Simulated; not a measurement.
## Run report: CSO, geometry relaxation (part 1 of 2)

CSO (I4/mmm, 12 atoms in the cell), computed with DFT PBE, scalar-relativistic, plane waves, PAW.

The structure was made by swapping elements on the sites of another compound; it need not be a known phase. The run did not end well. It belongs to a series of runs on one base structure; here: NaCuO type (I4/mmm, No. 139). Figures and captions count atoms from 1; the log counts them from 0 in places.

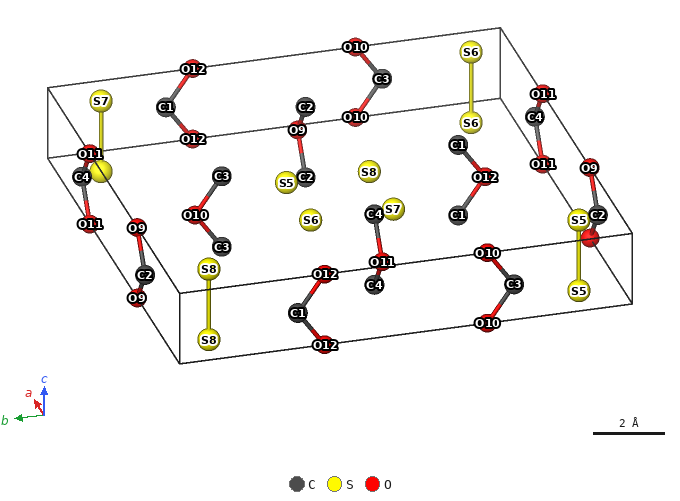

**Figure 1.** The input geometry (ball-and-stick view of the cell 2 times as large as that of the calculation, set on its symmetry axes, seen at an oblique angle; atoms are numbered from 1 in the order of the input).

**Input file**
```yaml
crystal:
  lattice:
    - [-6.6725179577, 6.6725179577, 1.1192689199]
    - [6.6725179577, -6.6725179577, 1.1192689199]
    - [6.6725179577, 6.6725179577, -1.1192689199]
  atoms:
    - { symbol: C, position: [0.2388409748, 0.5, 0.7388409748] }
    - { symbol: C, position: [0.5, 0.7611590252, 0.2611590252] }
    - { symbol: C, position: [0.7611590252, 0.5, 0.2611590252] }
    - { symbol: C, position: [0.5, 0.2388409748, 0.7388409748] }
    - { symbol: S, position: [0.0913991347, 0.0913991347, 0.1827982693] }
    - { symbol: S, position: [0.0913991347, 0.9086008653, 0.0] }
    - { symbol: S, position: [0.9086008653, 0.9086008653, 0.8172017307] }
    - { symbol: S, position: [0.9086008653, 0.0913991347, 0.0] }
    - { symbol: O, position: [0.0, 0.3203171987, 0.3203171987] }
    - { symbol: O, position: [0.3203171987, 0.0, 0.3203171987] }
    - { symbol: O, position: [0.0, 0.6796828013, 0.6796828013] }
    - { symbol: O, position: [0.6796828013, 0.0, 0.6796828013] }
basis:
  ecutwfc: 420
kpoints:
  mp_grid: { grid: [16, 16, 16] }
hamiltonian:
  xc: pbe
scf:
  occupations: { method: gaussian, width: 0.1 }
output:
  forces: true
  stress: true
  eigenvalues: true
relax:
  adjacent_minimum: "off"
  f_tol: 0.01
  max_steps: 80
  cell: { stress_tol: 0.05 }
```

Run as:
```bash
dft run input.yaml --threads 1 --pin off --max-ram 2560MiB --backend cpu --events-out ev --progress --plain --runs-dir out
```

**Output**
```
basis.fft_grid_basis auto: the FFT boxes are laid along the combinations [[1, 1, 0], [0, 1, 0], [0, 0, 1]] of the cell's own vectors, 2.239, 9.503 and 9.503 Å long. The dense box has 15×64×64 points. Along the cell's own vectors, as sized, it would have 64×64×64, 4.27 times as many. Of the 16 symmetry operations that the crystal satisfies within crystal.symmetry.tolerance (time reversal apart; of a slab, those that keep its plane) the dense box along the cell's own vectors carries 16, and the one as laid loses 12 of those. basis.fft_grid_basis: typed keeps the cell's own vectors: state it where this run's energies or levels are differenced outside the engine with another run's, or held beside a run that keeps those vectors.
Engine: dft, aarch64-unknown-linux-gnu
Pseudopotentials: kind: paw
Pseudopotential: C, paw, valence charge 4, recommended cutoff 420 eV (normal), C.paw
Pseudopotential: S, paw, valence charge 6, recommended cutoff 420 eV (normal), S.paw
Pseudopotential: O, paw, valence charge 6, recommended cutoff 420 eV (normal), O.paw
Functional definition: PBE
  parameter kappa = 0.804
  parameter beta = 0.06672455060314922
  exchange = pbe_x(kappa = kappa, mu = beta*pi^2/3)
  correlation = pbe_c(beta = beta)
Crystal: 12 atoms, lattice volume = 199.331 Å³
Basis set: ecut = 420 eV, 3899 PW (Γ), FFT grids on a1+a2, a2, a3, exchange–correlation on 30×128×128 points (8 copies of the dense FFT grid, shifted against one another)
Bands: 44, of which v1, the nominal top of the filled ones, is band 32 counted from 1 (31 counted from 0)
Symmetry: 16 space group operations
Space group: I4/mmm (ITA 139), of the structure as read, at distance tolerance 5.8e-5 Å
k-points: 349 of 4096
Non-local potential: C, projectors of the file, l = 0: 2, l = 1: 2, l = 2: 1
Non-local potential: S, projectors of the file, l = 0: 2, l = 1: 2, l = 2: 2
Non-local potential: O, projectors of the file, l = 0: 2, l = 1: 2, l = 2: 1
PAW form: soft (Blöchl's): semilocal exchange-correlation on the pseudo side does not see the compensation charge
PAW one-centre angular grid: C, 110 points (default); XC on 64 Gauss nodes
PAW one-centre angular grid: S, 110 points (default); XC on 64 Gauss nodes
PAW one-centre angular grid: O, 110 points (default); XC on 64 Gauss nodes
Initial density: superposition of atomic densities (neutral atoms: chi_scale 0, normalization atom), corrected by the library's trained network
Initial wavefunctions: pseudopotential atomic-orbital guess
Functional: x = pbe(κ = 0.804, μ = 0.2195149727645171), c = pbe(β = 0.06672455060314922)
SCF iter   1: F=—  HF=-6864.184045 eV  |F-HF|=—  |Δ(HF+E_count)|=         —  Δρ=9.78e-3  dr2=2.26e-1  ethr=1.77e-3  ⟨swp⟩=8.4  Hψ=74543  notcnv=0  defer=25
preconditioner: auto → LDOS  [metal: Δε(μ)=0.002 eV  Ē_g=11.424 eV  σ=0.100 eV  W_gap=0.01  n_scr=36 (ndim 8)  ℏωp=20.1 eV  f_vac=0.255  D(μ)=5.62/eV (n_scr^D=36)  β→1.0]
SCF iter   2: F=—  HF=-6864.240978 eV  |F-HF|=—  |Δ(HF+E_count)|=   5.69e-2  Δρ=8.39e-3  dr2=4.86e-1  ethr=3.54e-4  ⟨swp⟩=3.0  Hψ=32985  notcnv=0  defer=1720
SCF iter   3: F=—  HF=-6864.134380 eV  |F-HF|=—  |Δ(HF+E_count)|=   1.07e-1  Δρ=1.44e-3  dr2=7.26e-3  ethr=3.54e-4  ⟨swp⟩=2.5  Hψ=21635  notcnv=0  defer=1720
SCF iter   4: F=—  HF=-6864.134586 eV  |F-HF|=—  |Δ(HF+E_count)|=   2.05e-4  Δρ=5.67e-4  dr2=8.41e-4  ethr=1.13e-5  ⟨swp⟩=2.3  Hψ=26896  notcnv=0  defer=1724
SCF iter   5: F=—  HF=-6864.134656 eV  |F-HF|=—  |Δ(HF+E_count)|=   7.04e-5  Δρ=1.85e-4  dr2=3.76e-5  ethr=1.31e-6  ⟨swp⟩=2.2  Hψ=22242  notcnv=0  defer=1724
SCF iter   6: F=—  HF=-6864.134835 eV  |F-HF|=—  |Δ(HF+E_count)|=   1.79e-4  Δρ=6.75e-5  dr2=7.95e-6  ethr=5.87e-8  ⟨swp⟩=2.0  Hψ=24216  notcnv=0  defer=1724
SCF iter   7: F=—  HF=-6864.134835 eV  |F-HF|=—  |Δ(HF+E_count)|=   3.53e-7  Δρ=1.89e-5  dr2=9.54e-7  ethr=1.24e-8  ⟨swp⟩=2.6  Hψ=24956  notcnv=0  defer=1724
SCF iter   8: F=-6864.134835 eV  HF=-6864.134835 eV  |F-HF|=1.75e-8  |Δ(HF+E_count)|=   7.14e-8  Δρ=5.36e-6  dr2=5.45e-8  ethr=1.56e-10  ⟨swp⟩=10.6  Hψ=69706  notcnv=0
SCF 1 converged in 8 iterations: F = -6864.134835 eV  dr2 = 5.45e-8
  greatest PAW one-centre occupation: 0.884 electrons in one spin orbital (limit 2), on the S atom at site 7 (counted from 0), in its partial waves of l = 0
relax step   1: F+E_penalty+E_count = -6864.13483545 eV  Δ(F+E_penalty+E_count) = +0.000e0 eV  max|allowed force component| = 2.588e-1 eV/Å  Δτ_max = 0.0000 Å  P = +0.118 GPa  Ω = 199.331 Å³  (8 SCF iters, dr2 threshold 1.00e-7 eV, accepted)
Crystal: 12 atoms, lattice volume = 201.882 Å³
Basis set: ecut = 420 eV, 3931 PW (Γ), FFT grids on a1+a2, a2, a3, exchange–correlation on 30×128×128 points (8 copies of the dense FFT grid, shifted against one another)
Initial density: handed on by an earlier stage of this run
Initial wavefunctions: those handed on with the density
iter 1 solved again at ethr=1.22e-5 eV; its pass at ethr=3.10e-3 eV (dr2=7.78e-3 eV) is discarded
SCF iter   1: F=—  HF=-6864.136228 eV  |F-HF|=—  |Δ(HF+E_count)|=         —  Δρ=1.27e-3  dr2=7.77e-3  ethr=1.22e-5  ⟨swp⟩=2.0  Hψ=70348  notcnv=0
preconditioner: auto → LDOS  [metal: Δε(μ)=0.001 eV  Ē_g=11.183 eV  σ=0.100 eV  W_gap=0.01  n_scr=36 (ndim 8)  ℏωp=19.8 eV  f_vac=0.273  D(μ)=4.23/eV (n_scr^D=24)  β→1.0]
SCF iter   2: F=—  HF=-6864.135838 eV  |F-HF|=—  |Δ(HF+E_count)|=   3.89e-4  Δρ=1.07e-3  dr2=6.16e-3  ethr=1.21e-5  ⟨swp⟩=2.0  Hψ=22448  notcnv=0
SCF iter   3: F=—  HF=-6864.135025 eV  |F-HF|=—  |Δ(HF+E_count)|=   8.14e-4  Δρ=3.45e-4  dr2=7.80e-4  ethr=9.62e-6  ⟨swp⟩=2.0  Hψ=22799  notcnv=0
SCF iter   4: F=—  HF=-6864.134967 eV  |F-HF|=—  |Δ(HF+E_count)|=   5.81e-5  Δρ=1.12e-4  dr2=2.43e-5  ethr=1.22e-6  ⟨swp⟩=2.0  Hψ=19624  notcnv=0
SCF iter   5: F=—  HF=-6864.134967 eV  |F-HF|=—  |Δ(HF+E_count)|=   5.09e-8  Δρ=3.79e-5  dr2=2.28e-6  ethr=3.80e-8  ⟨swp⟩=2.4  Hψ=24531  notcnv=0
SCF iter   6: F=-6864.134968 eV  HF=-6864.134968 eV  |F-HF|=9.63e-8  |Δ(HF+E_count)|=   1.51e-6  Δρ=1.14e-5  dr2=1.75e-7  ethr=1.87e-9  ⟨swp⟩=7.5  Hψ=63055  notcnv=0
SCF 2 converged in 6 iterations: F = -6864.134968 eV  dr2 = 1.75e-7
relax step   2: F+E_penalty+E_count = -6864.13496817 eV  Δ(F+E_penalty+E_count) = -1.327e-4 eV  max|allowed force component| = 1.519e-1 eV/Å  Δτ_max = 0.0113 Å  P = -0.144 GPa  Ω = 201.882 Å³  energy of the carried Pulay correction = -5.292e-3 eV  (6 SCF iters, dr2 threshold 1.20e-6 eV, accepted)
Crystal: 12 atoms, lattice volume = 203.386 Å³
Basis set: ecut = 420 eV, 3979 PW (Γ), FFT grids on a1+a2, a2, a3, exchange–correlation on 30×128×128 points (8 copies of the dense FFT grid, shifted against one another)
iter 1 solved again at ethr=4.47e-5 eV; its pass at ethr=3.10e-3 eV (dr2=2.86e-2 eV) is discarded
SCF iter   1: F=—  HF=-6864.138152 eV  |F-HF|=—  |Δ(HF+E_count)|=         —  Δρ=5.31e-3  dr2=2.79e-2  ethr=4.47e-5  ⟨swp⟩=1.8  Hψ=66520  notcnv=0
preconditioner: auto → LDOS  [metal: Δε(μ)=0.001 eV  Ē_g=11.204 eV  σ=0.100 eV  W_gap=0.01  n_scr=36 (ndim 8)  ℏωp=19.7 eV  f_vac=0.280  D(μ)=4.74/eV (n_scr^D=28)  β→1.0]
SCF iter   2: F=—  HF=-6864.134764 eV  |F-HF|=—  |Δ(HF+E_count)|=   3.39e-3  Δρ=2.59e-3  dr2=8.35e-3  ethr=4.35e-5  ⟨swp⟩=2.1  Hψ=29875  notcnv=0  defer=1
SCF iter   3: F=—  HF=-6864.133787 eV  |F-HF|=—  |Δ(HF+E_count)|=   9.77e-4  Δρ=8.80e-4  dr2=1.22e-3  ethr=1.30e-5  ⟨swp⟩=2.0  Hψ=29578  notcnv=0  defer=7
SCF iter   4: F=—  HF=-6864.133610 eV  |F-HF|=—  |Δ(HF+E_count)|=   1.77e-4  Δρ=2.80e-4  dr2=1.65e-4  ethr=1.91e-6  ⟨swp⟩=2.8  Hψ=26770  notcnv=0  defer=7
SCF iter   5: F=—  HF=-6864.133487 eV  |F-HF|=—  |Δ(HF+E_count)|=   1.24e-4  Δρ=1.03e-4  dr2=4.59e-5  ethr=2.58e-7  ⟨swp⟩=2.0  Hψ=23815  notcnv=0  defer=7
SCF iter   6: F=—  HF=-6864.133481 eV  |F-HF|=—  |Δ(HF+E_count)|=   5.51e-6  Δρ=3.49e-5  dr2=3.30e-6  ethr=7.18e-8  ⟨swp⟩=2.0  Hψ=19512  notcnv=0  defer=7
SCF iter   7: F=-6864.133481 eV  HF=-6864.133481 eV  |F-HF|=1.06e-8  |Δ(HF+E_count)|=   1.17e-7  Δρ=7.71e-6  dr2=1.06e-7  ethr=1.87e-9  ⟨swp⟩=6.7  Hψ=60749  notcnv=0
SCF 3 converged in 7 iterations: F = -6864.133481 eV  dr2 = 1.06e-7
relax step   3: F+E_penalty+E_count = -6864.13348112 eV  Δ(F+E_penalty+E_count) = +1.487e-3 eV  max|allowed force component| = 3.133e-2 eV/Å  Δτ_max = 0.0259 Å  P = -0.054 GPa  Ω = 203.386 Å³  energy of the carried Pulay correction = -8.382e-3 eV  (7 SCF iters, dr2 threshold 1.20e-6 eV, accepted)
Crystal: 12 atoms, lattice volume = 203.155 Å³
Basis set: ecut = 420 eV, 3963 PW (Γ), FFT grids on a1+a2, a2, a3, exchange–correlation on 30×128×128 points (8 copies of the dense FFT grid, shifted against one another)
iter 1 solved again at ethr=1.27e-6 eV; its pass at ethr=3.10e-3 eV (dr2=8.15e-4 eV) is discarded
SCF iter   1: F=—  HF=-6864.134346 eV  |F-HF|=—  |Δ(HF+E_count)|=         —  Δρ=8.34e-4  dr2=7.47e-4  ethr=1.27e-6  ⟨swp⟩=2.1  Hψ=60649  notcnv=0
preconditioner: auto → LDOS  [metal: Δε(μ)=0.001 eV  Ē_g=11.194 eV  σ=0.100 eV  W_gap=0.01  n_scr=36 (ndim 8)  ℏωp=19.8 eV  f_vac=0.277  D(μ)=4.29/eV (n_scr^D=24)  β→1.0]
SCF iter   2: F=—  HF=-6864.134240 eV  |F-HF|=—  |Δ(HF+E_count)|=   1.06e-4  Δρ=4.29e-4  dr2=2.59e-4  ethr=1.17e-6  ⟨swp⟩=2.0  Hψ=25938  notcnv=0
SCF iter   3: F=—  HF=-6864.134216 eV  |F-HF|=—  |Δ(HF+E_count)|=   2.40e-5  Δρ=1.52e-4  dr2=3.58e-5  ethr=4.05e-7  ⟨swp⟩=2.0  Hψ=25638  notcnv=0
SCF iter   4: F=—  HF=-6864.134129 eV  |F-HF|=—  |Δ(HF+E_count)|=   8.71e-5  Δρ=4.39e-5  dr2=4.49e-6  ethr=5.60e-8  ⟨swp⟩=2.0  Hψ=23062  notcnv=0
SCF iter   5: F=—  HF=-6864.134128 eV  |F-HF|=—  |Δ(HF+E_count)|=   5.03e-7  Δρ=1.54e-5  dr2=9.36e-7  ethr=7.01e-9  ⟨swp⟩=2.0  Hψ=23688  notcnv=0
```

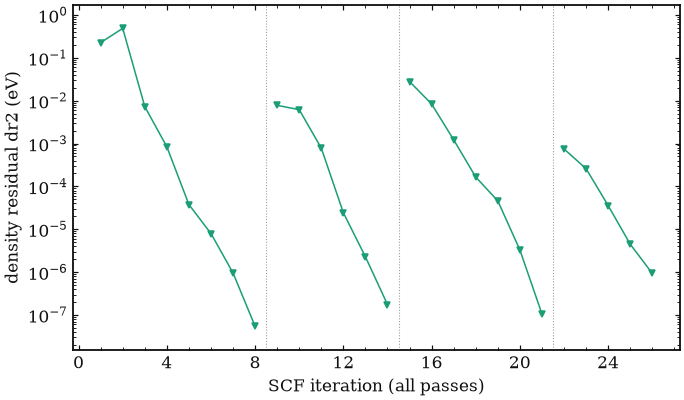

**Figure 2.** Convergence of the self-consistent field: density residual dr2 against the SCF iteration. Dotted lines part the SCF passes that the log prints in full.

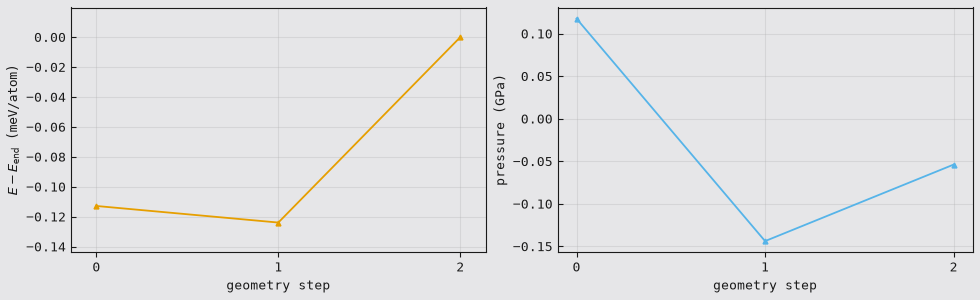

**Figure 3.** Progress of the relaxation, step by step (the first geometry is step 0 here and step 1 in the log).

Run time: the PBE cell relaxation behind this (12 atoms in its input) was stopped at its time limit after 12 min of wall time on one thread of Arm Neoverse V1, with a peak memory of 2 GiB. The host was shared with other jobs. The program was a development build.
